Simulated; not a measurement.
**C$_{3}$H$_{5}$N: nudged elastic band**

C$_{3}$H$_{5}$N, computed with RKS B3LYP-D4/def2-SVP.

It belongs to a series of runs on one base structure; here: band between the two ends. Figures and captions count atoms from 1; the log counts them from 0 in places.

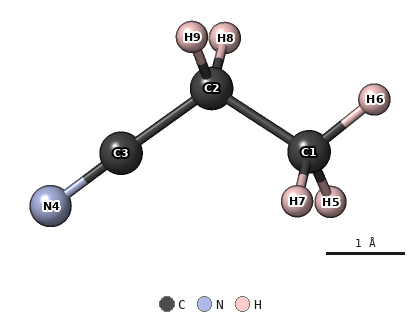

Figure 1. The input geometry (ball-and-stick view, seen at a tilt; atoms are numbered from 1 in the order of the input). Bond lengths as drawn: C–C 1.47 to 1.54 Å, C–H 1.10 Å and C–N 1.16 Å.

**Results in brief**

```tsv
quantity	value
outcome	converged
highest image above the start	0.134 eV
highest image above the end	0.134 eV
hardware	1 thread of Arm Neoverse V2, 24 GiB of memory available, shared host
wall time	55 s
peak memory	0.15 GiB
```

**Notes**

Whether the highest image is a saddle point, and of what order, was not checked.

**Input**
```yaml
crystal:
  periodic: [false, false, false]
  atoms:
    - { symbol: C, position_ang: [-0.400549, 0.829297, -0.442906] }
    - { symbol: C, position_ang: [-0.105026, -0.326697, 0.52384] }
    - { symbol: C, position_ang: [1.000183, -1.178284, 0.076729] }
    - { symbol: "N", position_ang: [1.8778, -1.83622, -0.296144] }
    - { symbol: H, position_ang: [-0.679852, 0.451712, -1.437755] }
    - { symbol: H, position_ang: [-1.233029, 1.436885, -0.057927] }
    - { symbol: H, position_ang: [0.477409, 1.481825, -0.560372] }
    - { symbol: H, position_ang: [-0.996038, -0.964023, 0.651807] }
    - { symbol: H, position_ang: [0.147402, 0.059204, 1.525728] }
basis:
  gaussian: { orbitals: def2-SVP }
hamiltonian:
  xc: b3lyp
  dispersion: d4
neb:
  order_check: false
  images: 5
  f_tol: 0.05
  max_iterations: 60
  initial_path: idpp
  final_atoms:
    - { symbol: C, position_ang: [-0.39595553, 0.834848, -0.4367296] }
    - { symbol: C, position_ang: [-0.20386431, -0.44403885, 0.39134013] }
    - { symbol: C, position_ang: [1.14161601, -1.01060942, 0.26558678] }
    - { symbol: "N", position_ang: [2.21172512, -1.43940943, 0.15149221] }
    - { symbol: H, position_ang: [-1.41712143, 1.22082863, -0.29981767] }
    - { symbol: H, position_ang: [0.31320297, 1.61695047, -0.12720136] }
    - { symbol: H, position_ang: [-0.24143079, 0.63951258, -1.50835838] }
    - { symbol: H, position_ang: [-0.92879219, -1.21737863, 0.08637291] }
    - { symbol: H, position_ang: [-0.39107985, -0.24700436, 1.46031497] }
```

Command:
```bash
dft run input.yaml --threads 1 --pin off --max-ram 2048MiB --backend cpu --events-out ev --progress --plain --runs-dir out
```

**Log**
```
Engine: dft, aarch64-unknown-linux-gnu
Functional definition: B3LYP
  parameter a0 = 0.2
  parameter ax = 0.72
  parameter ac = 0.81
  exchange = (1 - a0 - ax)*slater_x + ax*b88_x + a0*exact_x
  correlation = (1 - ac)*vwn_rpa_c + ac*lyp_c
928 factors; integrals over basis functions are off by at most 3.5e-4 eV
mean field evaluation 1: about -4672.2401 eV, gradient 5.2e1 eV
mean field evaluation 2: about -4667.0779 eV, gradient 7.1e1 eV
mean field evaluation 4: about -4678.7004 eV, gradient 3.0e0 eV
mean field evaluation 8: about -4678.7202 eV, gradient 4.3e-2 eV
mean field -4678.72021452 eV, -171.9397965333 hartree, gradient 6.6e-5 eV, S^2 0.000000; 0 other end points of the search recorded, 0 dependent functions left out
the calculation of the forces begins
reference -4678.72042560 eV, -171.9398042903 hartree; 15, 15 occupied and 66, 66 virtual orbitals, 928 factors
928 factors; integrals over basis functions are off by at most 6.6e-4 eV
mean field evaluation 16: about -4667.0761 eV, gradient 7.1e1 eV
mean field -4678.72020856 eV, -171.9397963141 hartree, gradient 7.0e-5 eV, S^2 0.000000; 0 other end points of the search recorded, 0 dependent functions left out
[... from here on the field's lines of each further geometry are left out, up to the last ...]
NEB iter   1: max|band force component| = 7.120e-1 eV/Å  barrier→ = 0.1638 eV  barrier← = 0.1638 eV  Δτ_max = 0.0606 Å  (165 SCF iters)
NEB iter   2: max|band force component| = 3.578e-1 eV/Å  barrier→ = 0.1371 eV  barrier← = 0.1371 eV  CI = image 3  Δτ_max = 0.0107 Å  (120 SCF iters)
NEB iter   3: max|band force component| = 5.226e-2 eV/Å  barrier→ = 0.1339 eV  barrier← = 0.1339 eV  CI = image 3  Δτ_max = 0.0029 Å  (124 SCF iters)
the calculation of the forces begins
reference -4678.68822797 eV, -171.9386210490 hartree; 15, 15 occupied and 66, 66 virtual orbitals, 928 factors
928 factors; integrals over basis functions are off by at most 3.5e-4 eV
mean field -4678.58717201 eV, -171.9349073109 hartree, gradient 5.4e-5 eV, S^2 0.000000; 1 other end points of the search recorded, 0 dependent functions left out
the calculation of the forces begins
reference -4678.58738355 eV, -171.9349150851 hartree; 15, 15 occupied and 66, 66 virtual orbitals, 928 factors
NEB iter   4: max|band force component| = 2.371e-2 eV/Å  barrier→ = 0.1339 eV  barrier← = 0.1339 eV  CI = image 3  Δτ_max = 0.0000 Å  (219 SCF iters)
```

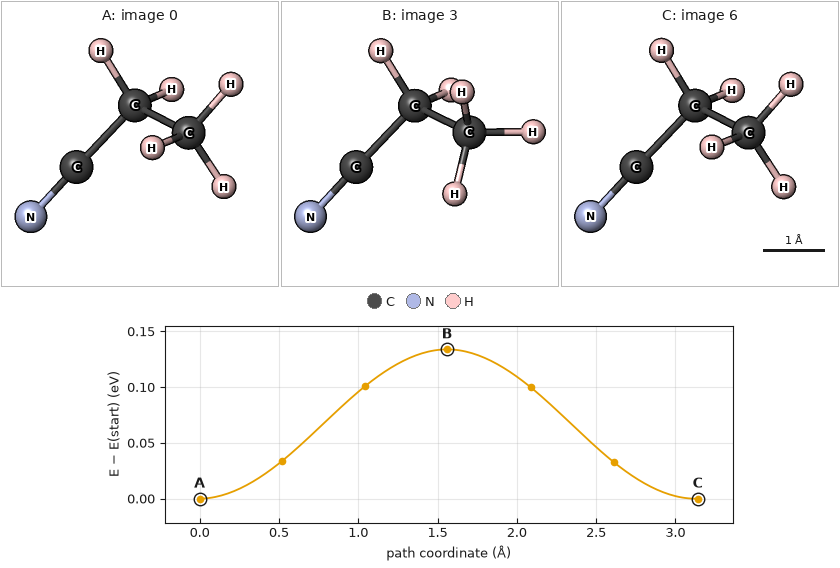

Figure 2. Images of the last band (counted from 0; ball-and-stick, seen at a tilt) above the energy along the path; the line is a cubic interpolation that uses the forces. The highest image is number 3, 0.134 eV above the start and 0.134 eV above the end (the climbing image); start and end have the same energy. The path is 3.14 Å long. The band converged in 4 iterations.

```
Total energy: -4678.78956473 eV, -171.9423451064 hartree
Atom 0 at    -0.442357     0.780254    -0.512819 Å, force     0.001460    -0.003354     0.002307 eV/Å
Atom 1 at    -0.180045    -0.429173     0.421859 Å, force    -0.000433    -0.005317     0.003736 eV/Å
Atom 2 at     1.197444    -0.923821     0.370674 Å, force     0.000995     0.011979    -0.007860 eV/Å
Atom 3 at     2.292937    -1.296621     0.313477 Å, force    -0.002621    -0.005393     0.003906 eV/Å
Atom 4 at    -1.222629     0.545689    -1.250660 Å, force    -0.000308    -0.000931    -0.000426 eV/Å
Atom 5 at    -0.775053     1.656624     0.061244 Å, force     0.000166     0.000230     0.001037 eV/Å
Atom 6 at     0.463116     1.067531    -1.064999 Å, force     0.000582     0.000651    -0.000761 eV/Å
Atom 7 at    -0.844124    -1.272978     0.173160 Å, force     0.000244     0.001301    -0.000693 eV/Å
Atom 8 at    -0.400988    -0.173805     1.471065 Å, force    -0.000087     0.000833    -0.001245 eV/Å
Dipole moment:    -0.748271     0.298993     0.001889 e Å
this run last wrote the band of iteration 4 to [file]
```

**The last band as extended XYZ (Å, eV, eV/Å)**
```
9
Properties=species:S:1:pos:R:3:forces:R:3 image=0 energy=-4678.92324
C    -0.4005    0.8293   -0.4429   -0.0004   0.0003   0.0007
C    -0.1050   -0.3267    0.5238   -0.0017   0.0050  -0.0014
C     1.0002   -1.1783    0.0767    0.0096  -0.0052  -0.0022
N     1.8778   -1.8362   -0.2961   -0.0054   0.0014   0.0002
H    -0.6799    0.4517   -1.4378    0.0004  -0.0005  -0.0012
H    -1.2330    1.4369   -0.0579   -0.0019  -0.0002  -0.0001
H     0.4774    1.4818   -0.5604    0.0006  -0.0014   0.0014
H    -0.9960   -0.9640    0.6518   -0.0004  -0.0006   0.0005
H     0.1474    0.0592    1.5257   -0.0008   0.0011   0.0021
9
Properties=species:S:1:pos:R:3:forces:R:3 image=1 energy=-4678.88937
C    -0.4188    0.8121   -0.4661    0.0062  -0.0107   0.0089
C    -0.1398   -0.3615    0.4907    0.0074   0.0169   0.0098
C     1.0811   -1.1006    0.1600   -0.0224  -0.0245  -0.0283
N     2.0605   -1.6592   -0.1065   -0.0102  -0.0124  -0.0150
H    -0.8809    0.4634   -1.4012    0.0487  -0.0185  -0.0265
H    -1.1036    1.5306    0.0073   -0.0507  -0.0232  -0.0183
H     0.5086    1.3434   -0.7241   -0.0011   0.0379   0.0404
H    -0.9830   -1.0723    0.4949   -0.0065   0.0167   0.0272
H    -0.0358   -0.0021    1.5279    0.0286   0.0178   0.0017
9
Properties=species:S:1:pos:R:3:forces:R:3 image=2 energy=-4678.82263
C    -0.4329    0.7967   -0.4902    0.0031  -0.0076   0.0057
C    -0.1640   -0.3966    0.4570    0.0049   0.0112   0.0133
C     1.1483   -1.0163    0.2598   -0.0146  -0.0202  -0.0351
N     2.1984   -1.4787    0.0994   -0.0078  -0.0153  -0.0118
H    -1.0640    0.4977   -1.3393    0.0419  -0.0225  -0.0331
H    -0.9489    1.6056    0.0461   -0.0540  -0.0168  -0.0109
H     0.5027    1.2060   -0.8960    0.0098   0.0367   0.0393
H    -0.9312   -1.1787    0.3343   -0.0119   0.0152   0.0275
H    -0.2200   -0.0819    1.5118    0.0285   0.0193   0.0051
9
Properties=species:S:1:pos:R:3:forces:R:3 image=3 energy=-4678.78935
C    -0.4424    0.7803   -0.5128    0.0015  -0.0034   0.0023
C    -0.1800   -0.4292    0.4219   -0.0004  -0.0053   0.0037
C     1.1974   -0.9238    0.3707    0.0010   0.0120  -0.0079
N     2.2929   -1.2966    0.3135   -0.0026  -0.0054   0.0039
H    -1.2226    0.5457   -1.2507   -0.0003  -0.0009  -0.0004
H    -0.7751    1.6566    0.0612    0.0002   0.0002   0.0010
H     0.4631    1.0675   -1.0650    0.0006   0.0007  -0.0008
H    -0.8441   -1.2730    0.1732    0.0002   0.0013  -0.0007
H    -0.4010   -0.1738    1.4711   -0.0001   0.0008  -0.0012
9
Properties=species:S:1:pos:R:3:forces:R:3 image=4 energy=-4678.82334
C    -0.4476    0.7600   -0.5336    0.0040  -0.0096   0.0065
C    -0.1895   -0.4598    0.3823   -0.0050  -0.0110  -0.0157
C     1.2250   -0.8254    0.4853    0.0068   0.0346   0.0299
N     2.3474   -1.1078    0.5378    0.0024   0.0091   0.0169
H    -1.3542    0.6048   -1.1354   -0.0383   0.0236   0.0367
H    -0.5854    1.6784    0.0546    0.0564   0.0128   0.0084
H     0.3900    0.9273   -1.2249   -0.0178  -0.0313  -0.0418
H    -0.7293   -1.3481    0.0157    0.0170  -0.0096  -0.0290
H    -0.5682   -0.2756    1.4011   -0.0256  -0.0186  -0.0119
9
Properties=species:S:1:pos:R:3:forces:R:3 image=5 energy=-4678.89076
C    -0.4490    0.7366   -0.5553    0.0067  -0.0149   0.0083
C    -0.1919   -0.4913    0.3372   -0.0031  -0.0069  -0.0213
C     1.2298   -0.7301    0.5979   -0.0016   0.0291   0.0360
N     2.3599   -0.9123    0.7764    0.0007   0.0132   0.0147
H    -1.4517    0.6747   -1.0026   -0.0300   0.0278   0.0412
H    -0.3886    1.6700    0.0231    0.0574   0.0055   0.0012
H     0.2860    0.7952   -1.3710   -0.0278  -0.0277  -0.0382
H    -0.5989   -1.4037   -0.1292    0.0185  -0.0068  -0.0267
H    -0.7073   -0.3855    1.3065   -0.0208  -0.0193  -0.0150
9
Properties=species:S:1:pos:R:3:forces:R:3 image=6 energy=-4678.92323
C    -0.4413    0.7591   -0.5232   -0.0001   0.0003   0.0000
C    -0.1984   -0.4880    0.3393    0.0000  -0.0002   0.0002
C     1.2238   -0.7931    0.5166   -0.0004   0.0000  -0.0001
N     2.3539   -1.0139    0.6437    0.0007  -0.0007  -0.0012
H    -1.5215    0.9461   -0.6169    0.0005  -0.0012  -0.0010
H     0.0254    1.6482   -0.0737   -0.0015   0.0001   0.0002
H    -0.0245    0.6292   -1.5331    0.0014   0.0005   0.0013
H    -0.6828   -1.3715   -0.1092   -0.0006   0.0007   0.0013
H    -0.6462   -0.3624    1.3395    0.0001   0.0004  -0.0006
```
